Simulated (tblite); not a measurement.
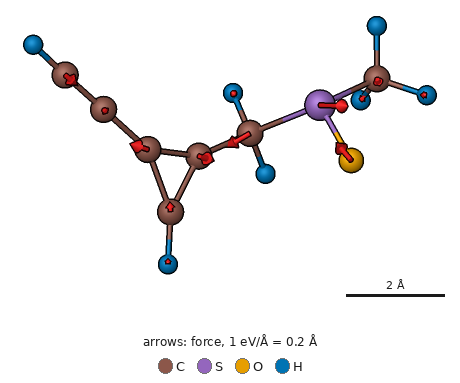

Starting geometry of C7H7OS (charge +1) with the computed forces as red arrows. Style: ball-and-stick. Shown at a tilt.

Theory: tblite 0.8.0, GFN2-xTB geometry optimisation, gas phase. 

> What follows when this structure is relaxed?

It isn't relaxed: the largest force vector, on the S atom, is 5.42 eV/Å. The final displacements have little in common with the starting forces (cosine between the two patterns 0.11). The largest move after the best rigid fit is that of an H atom, 1.77 Å. Largest moves by element: H 1.77 Å, O 1.41 Å, C 0.77 Å, S 0.65 Å. Among the contacts that change: C–S 1.803 → 2.048 Å, C–C 1.484 → 1.397 Å, O–S 1.527 → 1.446 Å, C–C 1.436 → 1.365 Å. Among the angles between lasting bonds that change: C–C–S 110.5° → 100.4°, C–S–C 104.9° → 95.7°, C–C–C 156.0° → 148.2°. Among other motions, torsion angles change about C–S by about 60°, C–S by about 50°. Over 162 geometry steps the energy falls by 99.1 kJ/mol. The run took 1 s on 1 thread of Arm Neoverse V2, with other jobs on the host.
